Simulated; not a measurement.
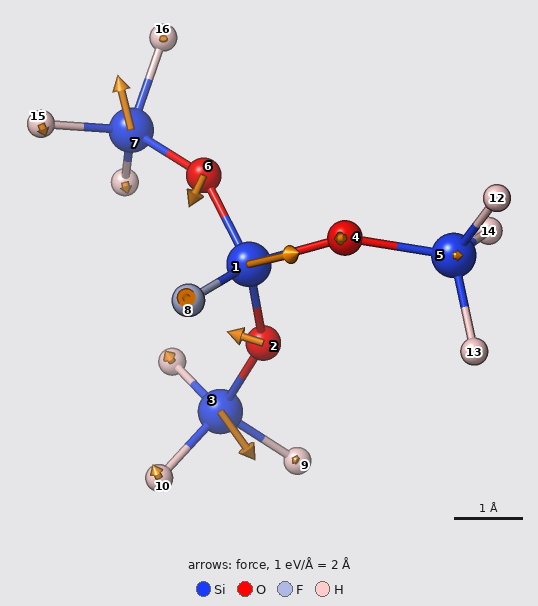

Starting geometry of Si4H9O3F with the computed forces as orange arrows. A ball-and-stick model, seen at a tilt.

These are results of an electronic-structure code, RKS PBE0-D4/def2-TZVP, not measurements. Set-up: force threshold 0.005 eV/Å; at most 200 steps.

> What follows when this structure is relaxed?

It isn't relaxed: the largest force vector, on a Si atom, is 0.65 eV/Å. The final displacements have little in common with the starting forces (cosine between the two patterns 0.03). The energy falls by 2.90 kJ/mol in 48 accepted moves (54 points after the start). The largest force component goes from 0.55 to 0.0046 eV/Å. The line search rejected the trial steps at points 11, 28, 30, 37, 47, 49 of the run, counted from 0. The forces were under the threshold at step 10 (counted from 0), but the run went on from there. The atom that moves furthest after the best rigid fit is an H atom (1.07 Å). By element the largest moves are H 1.07 Å, F 0.26 Å, O 0.25 Å, Si 0.20 Å. Some distances before and after: O–Si 1.608 → 1.601 Å. Bond angles that change, for instance: Si–O–Si 144.9° → 148.3°, Si–O–Si 148.8° → 151.3°. Among other motions, groups turn about O–Si by about 30°, O–Si by about 25°.

Timing: the PBE0-D4/def2-TZVP relaxation behind this (17 atoms in its input) took 2.2 min on one NVIDIA H100 GPU, with 4 threads of AMD EPYC 7R13. The command was `dft run in.yaml --threads 4 --pin off --events-out ev --progress --plain --max-ram 46080MiB --backend cuda --devices 0, --max-vram 37GiB`. The host and GPU were shared, and the program was a development build.
